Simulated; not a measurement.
Molecular dynamics of AlN2H5 (part 1 of 5)

The run: molecular dynamics of AlN2H5. Method and program: RKS PBE0-D4/def2-SVP.

It belongs to a series of runs on one base structure; here: dynamics from the start. Figures and captions count atoms from 1; the log counts them from 0 in places.

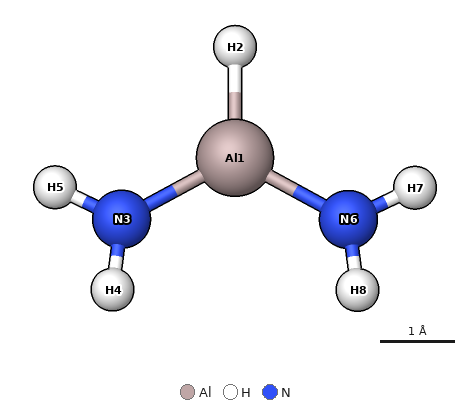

The input geometry (ball-and-stick view, seen at a tilt; atoms are numbered from 1 in the order of the input). Sticks mark near contacts.

## The input
```yaml
crystal:
  periodic: [false, false, false]
  atoms:
    - { symbol: Al, position_ang: [-0.002437, 0.036201, -0.059487] }
    - { symbol: H, position_ang: [-0.009256, 0.131811, 1.521818] }
    - { symbol: "N", position_ang: [1.538173, 0.110426, -0.938345] }
    - { symbol: H, position_ang: [1.665632, 0.059642, -1.942267] }
    - { symbol: H, position_ang: [2.438928, 0.2132, -0.485527] }
    - { symbol: "N", position_ang: [-1.535773, -0.144151, -0.935687] }
    - { symbol: H, position_ang: [-2.440256, -0.191815, -0.481105] }
    - { symbol: H, position_ang: [-1.655011, -0.215315, -1.9394] }
basis:
  gaussian: { orbitals: def2-SVP }
hamiltonian:
  xc: pbe0
  dispersion: d4
md:
  timestep: 0.5
  n_steps: 166
  ensemble: nve
  temperature: 300.0
  initial_velocities: maxwell_boltzmann
  seed: 525276
```

Machine: 2 threads of Arm Neoverse V2, 24 GiB of memory available, shared host.

Run as:
```bash
dft run input.yaml --threads 2 --pin off --max-ram 3072MiB --backend cpu --events-out ev --progress --plain --runs-dir out
```

## Output
```
Engine: dft, aarch64-unknown-linux-gnu
Functional definition: PBE0
  parameter a = 0.25
  parameter kappa = 0.804
  parameter beta = 0.06672455060314922
  exchange = (1 - a)*pbe_x(kappa = kappa, mu = beta*pi^2/3) + a*exact_x
  correlation = pbe_c(beta = beta)
757 factors; integrals over basis functions are off by at most 5.8e-4 eV
mean field evaluation 1: about -9638.1987 eV, gradient 7.4e1 eV
mean field evaluation 2: about -9624.7091 eV, gradient 1.0e2 eV
mean field evaluation 4: about -9649.0985 eV, gradient 1.1e0 eV
mean field evaluation 8: about -9649.1005 eV, gradient 5.9e-3 eV
mean field -9649.10054950 eV, -354.5979047988 hartree, gradient 5.5e-5 eV, S^2 0.000000; 0 other end points of the search recorded, 0 dependent functions left out
the calculation of the forces begins
reference -9649.10057764 eV, -354.5979058332 hartree; 16, 16 occupied and 55, 55 virtual orbitals, 757 factors
md step     0: t =     0.00 fs  T =   300.0 K  F+E_penalty+E_count = -9649.19035945 eV  E_kin = 0.232668 eV  conserved = -9648.95769145 eV  (22 SCF iters)
these checks for a lower state are left out or cut short: starts, cluster_reference, orbital_swaps, neighbouring_geometries, increment
757 factors; integrals over basis functions are off by at most 6.3e-4 eV
mean field evaluation 16: about -9649.0926 eV, gradient 1.7e-5 eV
mean field -9649.09255227 eV, -354.5976109060 hartree, gradient 2.4e-5 eV, S^2 0.000000; 0 other end points of the search recorded, 0 dependent functions left out
the calculation of the forces begins
reference -9649.09258050 eV, -354.5976119435 hartree; 16, 16 occupied and 55, 55 virtual orbitals, 757 factors
md step     1: t =     0.50 fs  T =   289.8 K  F+E_penalty+E_count = -9649.18223590 eV  E_kin = 0.224789 eV  conserved = -9648.95744663 eV  (23 SCF iters)
[... from here on the SCF iterations and repeated set-up lines of each step are left out, up to the last step ...]
md step     2: t =     1.00 fs  T =   263.5 K  F+E_penalty+E_count = -9649.16130841 eV  E_kin = 0.204374 eV  conserved = -9648.95693412 eV  (22 SCF iters)
md step     3: t =     1.50 fs  T =   230.9 K  F+E_penalty+E_count = -9649.13545827 eV  E_kin = 0.179077 eV  conserved = -9648.95638159 eV  (24 SCF iters)
md step     4: t =     2.00 fs  T =   202.9 K  F+E_penalty+E_count = -9649.11334335 eV  E_kin = 0.157369 eV  conserved = -9648.95597425 eV  (24 SCF iters)
md step     5: t =     2.50 fs  T =   187.7 K  F+E_penalty+E_count = -9649.10141837 eV  E_kin = 0.145597 eV  conserved = -9648.95582141 eV  (24 SCF iters)
md step     6: t =     3.00 fs  T =   188.5 K  F+E_penalty+E_count = -9649.10212344 eV  E_kin = 0.146168 eV  conserved = -9648.95595583 eV  (23 SCF iters)
md step     7: t =     3.50 fs  T =   202.4 K  F+E_penalty+E_count = -9649.11332907 eV  E_kin = 0.156990 eV  conserved = -9648.95633920 eV  (23 SCF iters)
md step     8: t =     4.00 fs  T =   221.9 K  F+E_penalty+E_count = -9649.12898022 eV  E_kin = 0.172117 eV  conserved = -9648.95686280 eV  (24 SCF iters)
md step     9: t =     4.50 fs  T =   236.7 K  F+E_penalty+E_count = -9649.14090848 eV  E_kin = 0.183560 eV  conserved = -9648.95734869 eV  (24 SCF iters)
md step    10: t =     5.00 fs  T =   237.4 K  F+E_penalty+E_count = -9649.14171813 eV  E_kin = 0.184142 eV  conserved = -9648.95757644 eV  (24 SCF iters)
md step    11: t =     5.50 fs  T =   220.3 K  F+E_penalty+E_count = -9649.12821999 eV  E_kin = 0.170851 eV  conserved = -9648.95736898 eV  (24 SCF iters)
md step    12: t =     6.00 fs  T =   189.9 K  F+E_penalty+E_count = -9649.10400940 eV  E_kin = 0.147273 eV  conserved = -9648.95673643 eV  (23 SCF iters)
md step    13: t =     6.50 fs  T =   158.7 K  F+E_penalty+E_count = -9649.07906173 eV  E_kin = 0.123087 eV  conserved = -9648.95597424 eV  (24 SCF iters)
md step    14: t =     7.00 fs  T =   141.2 K  F+E_penalty+E_count = -9649.06508369 eV  E_kin = 0.109535 eV  conserved = -9648.95554866 eV  (24 SCF iters)
md step    15: t =     7.50 fs  T =   145.4 K  F+E_penalty+E_count = -9649.06852599 eV  E_kin = 0.112769 eV  conserved = -9648.95575664 eV  (24 SCF iters)
md step    16: t =     8.00 fs  T =   167.3 K  F+E_penalty+E_count = -9649.08622323 eV  E_kin = 0.129759 eV  conserved = -9648.95646400 eV  (23 SCF iters)
md step    17: t =     8.50 fs  T =   193.6 K  F+E_penalty+E_count = -9649.10736112 eV  E_kin = 0.150141 eV  conserved = -9648.95722008 eV  (24 SCF iters)
md step    18: t =     9.00 fs  T =   209.6 K  F+E_penalty+E_count = -9649.12015479 eV  E_kin = 0.162536 eV  conserved = -9648.95761874 eV  (22 SCF iters)
md step    19: t =     9.50 fs  T =   207.0 K  F+E_penalty+E_count = -9649.11806526 eV  E_kin = 0.160531 eV  conserved = -9648.95753426 eV  (23 SCF iters)
md step    20: t =    10.00 fs  T =   186.8 K  F+E_penalty+E_count = -9649.10195813 eV  E_kin = 0.144862 eV  conserved = -9648.95709598 eV  (23 SCF iters)
md step    21: t =    10.50 fs  T =   157.1 K  F+E_penalty+E_count = -9649.07833834 eV  E_kin = 0.121802 eV  conserved = -9648.95653645 eV  (24 SCF iters)
md step    22: t =    11.00 fs  T =   128.6 K  F+E_penalty+E_count = -9649.05581477 eV  E_kin = 0.099748 eV  conserved = -9648.95606710 eV  (23 SCF iters)
md step    23: t =    11.50 fs  T =   110.8 K  F+E_penalty+E_count = -9649.04173689 eV  E_kin = 0.085912 eV  conserved = -9648.95582480 eV  (24 SCF iters)
md step    24: t =    12.00 fs  T =   108.4 K  F+E_penalty+E_count = -9649.03993869 eV  E_kin = 0.084073 eV  conserved = -9648.95586589 eV  (24 SCF iters)
md step    25: t =    12.50 fs  T =   120.7 K  F+E_penalty+E_count = -9649.04977731 eV  E_kin = 0.093602 eV  conserved = -9648.95617521 eV  (24 SCF iters)
md step    26: t =    13.00 fs  T =   141.5 K  F+E_penalty+E_count = -9649.06638048 eV  E_kin = 0.109711 eV  conserved = -9648.95666953 eV  (24 SCF iters)
md step    27: t =    13.50 fs  T =   161.0 K  F+E_penalty+E_count = -9649.08204297 eV  E_kin = 0.124848 eV  conserved = -9648.95719542 eV  (24 SCF iters)
md step    28: t =    14.00 fs  T =   169.2 K  F+E_penalty+E_count = -9649.08874660 eV  E_kin = 0.131206 eV  conserved = -9648.95754071 eV  (23 SCF iters)
md step    29: t =    14.50 fs  T =   159.9 K  F+E_penalty+E_count = -9649.08150996 eV  E_kin = 0.124012 eV  conserved = -9648.95749818 eV  (24 SCF iters)
md step    30: t =    15.00 fs  T =   134.7 K  F+E_penalty+E_count = -9649.06148656 eV  E_kin = 0.104489 eV  conserved = -9648.95699742 eV  (23 SCF iters)
md step    31: t =    15.50 fs  T =   103.9 K  F+E_penalty+E_count = -9649.03679490 eV  E_kin = 0.080557 eV  conserved = -9648.95623774 eV  (24 SCF iters)
md step    32: t =    16.00 fs  T =    82.0 K  F+E_penalty+E_count = -9649.01926268 eV  E_kin = 0.063609 eV  conserved = -9648.95565323 eV  (24 SCF iters)
md step    33: t =    16.50 fs  T =    80.2 K  F+E_penalty+E_count = -9649.01784188 eV  E_kin = 0.062217 eV  conserved = -9648.95562528 eV  (21 SCF iters)
md step    34: t =    17.00 fs  T =    99.0 K  F+E_penalty+E_count = -9649.03296386 eV  E_kin = 0.076797 eV  conserved = -9648.95616651 eV  (24 SCF iters)
md step    35: t =    17.50 fs  T =   128.2 K  F+E_penalty+E_count = -9649.05634095 eV  E_kin = 0.099424 eV  conserved = -9648.95691667 eV  (24 SCF iters)
md step    36: t =    18.00 fs  T =   153.2 K  F+E_penalty+E_count = -9649.07628667 eV  E_kin = 0.118840 eV  conserved = -9648.95744694 eV  (24 SCF iters)
md step    37: t =    18.50 fs  T =   163.3 K  F+E_penalty+E_count = -9649.08422433 eV  E_kin = 0.126684 eV  conserved = -9648.95754080 eV  (23 SCF iters)
md step    38: t =    19.00 fs  T =   156.0 K  F+E_penalty+E_count = -9649.07819424 eV  E_kin = 0.120952 eV  conserved = -9648.95724237 eV  (24 SCF iters)
md step    39: t =    19.50 fs  T =   136.3 K  F+E_penalty+E_count = -9649.06241605 eV  E_kin = 0.105673 eV  conserved = -9648.95674305 eV  (24 SCF iters)
md step    40: t =    20.00 fs  T =   113.7 K  F+E_penalty+E_count = -9649.04444856 eV  E_kin = 0.088195 eV  conserved = -9648.95625351 eV  (23 SCF iters)
md step    41: t =    20.50 fs  T =    97.9 K  F+E_penalty+E_count = -9649.03188348 eV  E_kin = 0.075951 eV  conserved = -9648.95593243 eV  (23 SCF iters)
md step    42: t =    21.00 fs  T =    95.3 K  F+E_penalty+E_count = -9649.02976437 eV  E_kin = 0.073899 eV  conserved = -9648.95586538 eV  (23 SCF iters)
md step    43: t =    21.50 fs  T =   107.1 K  F+E_penalty+E_count = -9649.03915237 eV  E_kin = 0.083085 eV  conserved = -9648.95606762 eV  (23 SCF iters)
md step    44: t =    22.00 fs  T =   129.4 K  F+E_penalty+E_count = -9649.05686098 eV  E_kin = 0.100373 eV  conserved = -9648.95648815 eV  (23 SCF iters)
md step    45: t =    22.50 fs  T =   153.8 K  F+E_penalty+E_count = -9649.07631394 eV  E_kin = 0.119307 eV  conserved = -9648.95700738 eV  (24 SCF iters)
md step    46: t =    23.00 fs  T =   170.3 K  F+E_penalty+E_count = -9649.08952503 eV  E_kin = 0.132085 eV  conserved = -9648.95744021 eV  (23 SCF iters)
md step    47: t =    23.50 fs  T =   170.8 K  F+E_penalty+E_count = -9649.09006457 eV  E_kin = 0.132490 eV  conserved = -9648.95757447 eV  (24 SCF iters)
md step    48: t =    24.00 fs  T =   153.5 K  F+E_penalty+E_count = -9649.07630218 eV  E_kin = 0.119027 eV  conserved = -9648.95727521 eV  (23 SCF iters)
md step    49: t =    24.50 fs  T =   124.6 K  F+E_penalty+E_count = -9649.05328937 eV  E_kin = 0.096666 eV  conserved = -9648.95662287 eV  (23 SCF iters)
md step    50: t =    25.00 fs  T =    97.2 K  F+E_penalty+E_count = -9649.03130293 eV  E_kin = 0.075349 eV  conserved = -9648.95595361 eV  (24 SCF iters)
md step    51: t =    25.50 fs  T =    83.8 K  F+E_penalty+E_count = -9649.02065831 eV  E_kin = 0.064983 eV  conserved = -9648.95567486 eV  (23 SCF iters)
md step    52: t =    26.00 fs  T =    89.8 K  F+E_penalty+E_count = -9649.02562777 eV  E_kin = 0.069673 eV  conserved = -9648.95595448 eV  (24 SCF iters)
md step    53: t =    26.50 fs  T =   110.1 K  F+E_penalty+E_count = -9649.04194916 eV  E_kin = 0.085360 eV  conserved = -9648.95658920 eV  (24 SCF iters)
md step    54: t =    27.00 fs  T =   132.3 K  F+E_penalty+E_count = -9649.05981137 eV  E_kin = 0.102625 eV  conserved = -9648.95718606 eV  (23 SCF iters)
md step    55: t =    27.50 fs  T =   144.8 K  F+E_penalty+E_count = -9649.06975472 eV  E_kin = 0.112307 eV  conserved = -9648.95744778 eV  (24 SCF iters)
md step    56: t =    28.00 fs  T =   141.8 K  F+E_penalty+E_count = -9649.06731256 eV  E_kin = 0.110003 eV  conserved = -9648.95730988 eV  (23 SCF iters)
md step    57: t =    28.50 fs  T =   125.5 K  F+E_penalty+E_count = -9649.05420920 eV  E_kin = 0.097313 eV  conserved = -9648.95689633 eV  (23 SCF iters)
md step    58: t =    29.00 fs  T =   103.4 K  F+E_penalty+E_count = -9649.03660320 eV  E_kin = 0.080199 eV  conserved = -9648.95640457 eV  (24 SCF iters)
md step    59: t =    29.50 fs  T =    85.2 K  F+E_penalty+E_count = -9649.02205900 eV  E_kin = 0.066047 eV  conserved = -9648.95601224 eV  (23 SCF iters)
md step    60: t =    30.00 fs  T =    78.5 K  F+E_penalty+E_count = -9649.01670987 eV  E_kin = 0.060875 eV  conserved = -9648.95583486 eV  (24 SCF iters)
md step    61: t =    30.50 fs  T =    87.0 K  F+E_penalty+E_count = -9649.02335578 eV  E_kin = 0.067437 eV  conserved = -9648.95591835 eV  (24 SCF iters)
md step    62: t =    31.00 fs  T =   108.9 K  F+E_penalty+E_count = -9649.04068510 eV  E_kin = 0.084441 eV  conserved = -9648.95624374 eV  (23 SCF iters)
md step    63: t =    31.50 fs  T =   137.8 K  F+E_penalty+E_count = -9649.06358921 eV  E_kin = 0.106862 eV  conserved = -9648.95672756 eV  (24 SCF iters)
md step    64: t =    32.00 fs  T =   164.2 K  F+E_penalty+E_count = -9649.08455545 eV  E_kin = 0.127336 eV  conserved = -9648.95721902 eV  (24 SCF iters)
md step    65: t =    32.50 fs  T =   178.7 K  F+E_penalty+E_count = -9649.09611649 eV  E_kin = 0.138599 eV  conserved = -9648.95751714 eV  (23 SCF iters, 3 dispersion substeps)
md step    66: t =    33.00 fs  T =   176.1 K  F+E_penalty+E_count = -9649.09398770 eV  E_kin = 0.136546 eV  conserved = -9648.95744186 eV  (23 SCF iters, 3 dispersion substeps)
md step    67: t =    33.50 fs  T =   158.3 K  F+E_penalty+E_count = -9649.07972242 eV  E_kin = 0.122761 eV  conserved = -9648.95696179 eV  (23 SCF iters, 3 dispersion substeps)
md step    68: t =    34.00 fs  T =   135.0 K  F+E_penalty+E_count = -9649.06097951 eV  E_kin = 0.104686 eV  conserved = -9648.95629334 eV  (23 SCF iters, 3 dispersion substeps)
md step    69: t =    34.50 fs  T =   119.0 K  F+E_penalty+E_count = -9649.04808926 eV  E_kin = 0.092264 eV  conserved = -9648.95582563 eV  (24 SCF iters, 3 dispersion substeps)
md step    70: t =    35.00 fs  T =   119.1 K  F+E_penalty+E_count = -9649.04819300 eV  E_kin = 0.092341 eV  conserved = -9648.95585211 eV  (24 SCF iters, 3 dispersion substeps)
md step    71: t =    35.50 fs  T =   134.8 K  F+E_penalty+E_count = -9649.06089381 eV  E_kin = 0.104556 eV  conserved = -9648.95633793 eV  (24 SCF iters, 3 dispersion substeps)
md step    72: t =    36.00 fs  T =   157.0 K  F+E_penalty+E_count = -9649.07874852 eV  E_kin = 0.121786 eV  conserved = -9648.95696254 eV  (24 SCF iters, 3 dispersion substeps)
md step    73: t =    36.50 fs  T =   173.6 K  F+E_penalty+E_count = -9649.09202580 eV  E_kin = 0.134651 eV  conserved = -9648.95737500 eV  (23 SCF iters, 3 dispersion substeps)
md step    74: t =    37.00 fs  T =   176.2 K  F+E_penalty+E_count = -9649.09405940 eV  E_kin = 0.136653 eV  conserved = -9648.95740600 eV  (24 SCF iters, 3 dispersion substeps)
md step    75: t =    37.50 fs  T =   163.6 K  F+E_penalty+E_count = -9649.08399799 eV  E_kin = 0.126897 eV  conserved = -9648.95710100 eV  (24 SCF iters, 3 dispersion substeps)
md step    76: t =    38.00 fs  T =   141.4 K  F+E_penalty+E_count = -9649.06628562 eV  E_kin = 0.109655 eV  conserved = -9648.95663047 eV  (24 SCF iters, 3 dispersion substeps)
md step    77: t =    38.50 fs  T =   118.5 K  F+E_penalty+E_count = -9649.04811056 eV  E_kin = 0.091927 eV  conserved = -9648.95618367 eV  (23 SCF iters, 3 dispersion substeps)
md step    78: t =    39.00 fs  T =   103.8 K  F+E_penalty+E_count = -9649.03643566 eV  E_kin = 0.080532 eV  conserved = -9648.95590361 eV  (24 SCF iters, 3 dispersion substeps)
md step    79: t =    39.50 fs  T =   102.9 K  F+E_penalty+E_count = -9649.03567630 eV  E_kin = 0.079810 eV  conserved = -9648.95586646 eV  (24 SCF iters, 3 dispersion substeps)
md step    80: t =    40.00 fs  T =   116.5 K  F+E_penalty+E_count = -9649.04643151 eV  E_kin = 0.090349 eV  conserved = -9648.95608213 eV  (24 SCF iters, 3 dispersion substeps)
md step    81: t =    40.50 fs  T =   140.3 K  F+E_penalty+E_count = -9649.06531028 eV  E_kin = 0.108813 eV  conserved = -9648.95649725 eV  (24 SCF iters, 3 dispersion substeps)
md step    82: t =    41.00 fs  T =   166.1 K  F+E_penalty+E_count = -9649.08582941 eV  E_kin = 0.128838 eV  conserved = -9648.95699132 eV  (24 SCF iters, 3 dispersion substeps)
md step    83: t =    41.50 fs  T =   184.4 K  F+E_penalty+E_count = -9649.10039364 eV  E_kin = 0.143011 eV  conserved = -9648.95738311 eV  (24 SCF iters, 3 dispersion substeps)
md step    84: t =    42.00 fs  T =   187.9 K  F+E_penalty+E_count = -9649.10317281 eV  E_kin = 0.145695 eV  conserved = -9648.95747748 eV  (24 SCF iters, 3 dispersion substeps)
md step    85: t =    42.50 fs  T =   175.2 K  F+E_penalty+E_count = -9649.09305815 eV  E_kin = 0.135886 eV  conserved = -9648.95717241 eV  (23 SCF iters, 3 dispersion substeps)
md step    86: t =    43.00 fs  T =   152.8 K  F+E_penalty+E_count = -9649.07505175 eV  E_kin = 0.118474 eV  conserved = -9648.95657790 eV  (23 SCF iters, 3 dispersion substeps)
md step    87: t =    43.50 fs  T =   132.0 K  F+E_penalty+E_count = -9649.05841687 eV  E_kin = 0.102398 eV  conserved = -9648.95601914 eV  (24 SCF iters, 3 dispersion substeps)
md step    88: t =    44.00 fs  T =   123.6 K  F+E_penalty+E_count = -9649.05171272 eV  E_kin = 0.095870 eV  conserved = -9648.95584237 eV  (24 SCF iters, 3 dispersion substeps)
md step    89: t =    44.50 fs  T =   130.9 K  F+E_penalty+E_count = -9649.05763685 eV  E_kin = 0.101484 eV  conserved = -9648.95615303 eV  (22 SCF iters, 3 dispersion substeps)
md step    90: t =    45.00 fs  T =   147.9 K  F+E_penalty+E_count = -9649.07145470 eV  E_kin = 0.114716 eV  conserved = -9648.95673897 eV  (23 SCF iters, 3 dispersion substeps)
md step    91: t =    45.50 fs  T =   163.6 K  F+E_penalty+E_count = -9649.08413155 eV  E_kin = 0.126884 eV  conserved = -9648.95724706 eV  (24 SCF iters, 3 dispersion substeps)
md step    92: t =    46.00 fs  T =   167.9 K  F+E_penalty+E_count = -9649.08765023 eV  E_kin = 0.130225 eV  conserved = -9648.95742520 eV  (24 SCF iters, 3 dispersion substeps)
md step    93: t =    46.50 fs  T =   156.9 K  F+E_penalty+E_count = -9649.07894620 eV  E_kin = 0.121712 eV  conserved = -9648.95723439 eV  (24 SCF iters, 3 dispersion substeps)
md step    94: t =    47.00 fs  T =   133.9 K  F+E_penalty+E_count = -9649.06067525 eV  E_kin = 0.103870 eV  conserved = -9648.95680492 eV  (23 SCF iters, 3 dispersion substeps)
md step    95: t =    47.50 fs  T =   107.0 K  F+E_penalty+E_count = -9649.03933020 eV  E_kin = 0.083002 eV  conserved = -9648.95632860 eV  (23 SCF iters, 3 dispersion substeps)
md step    96: t =    48.00 fs  T =    85.5 K  F+E_penalty+E_count = -9649.02228666 eV  E_kin = 0.066315 eV  conserved = -9648.95597180 eV  (24 SCF iters, 3 dispersion substeps)
md step    97: t =    48.50 fs  T =    76.5 K  F+E_penalty+E_count = -9649.01514599 eV  E_kin = 0.059309 eV  conserved = -9648.95583677 eV  (23 SCF iters, 3 dispersion substeps)
md step    98: t =    49.00 fs  T =    82.6 K  F+E_penalty+E_count = -9649.02005000 eV  E_kin = 0.064093 eV  conserved = -9648.95595729 eV  (24 SCF iters, 3 dispersion substeps)
md step    99: t =    49.50 fs  T =   101.6 K  F+E_penalty+E_count = -9649.03511128 eV  E_kin = 0.078809 eV  conserved = -9648.95630253 eV  (24 SCF iters, 3 dispersion substeps)
md step   100: t =    50.00 fs  T =   126.6 K  F+E_penalty+E_count = -9649.05493132 eV  E_kin = 0.098156 eV  conserved = -9648.95677563 eV  (23 SCF iters, 3 dispersion substeps)
md step   101: t =    50.50 fs  T =   148.3 K  F+E_penalty+E_count = -9649.07220577 eV  E_kin = 0.114991 eV  conserved = -9648.95721448 eV  (24 SCF iters, 3 dispersion substeps)
md step   102: t =    51.00 fs  T =   158.5 K  F+E_penalty+E_count = -9649.08032785 eV  E_kin = 0.122905 eV  conserved = -9648.95742242 eV  (24 SCF iters, 3 dispersion substeps)
md step   103: t =    51.50 fs  T =   153.6 K  F+E_penalty+E_count = -9649.07641500 eV  E_kin = 0.119158 eV  conserved = -9648.95725684 eV  (24 SCF iters, 3 dispersion substeps)
md step   104: t =    52.00 fs  T =   137.5 K  F+E_penalty+E_count = -9649.06336162 eV  E_kin = 0.106610 eV  conserved = -9648.95675121 eV  (24 SCF iters, 3 dispersion substeps)
```
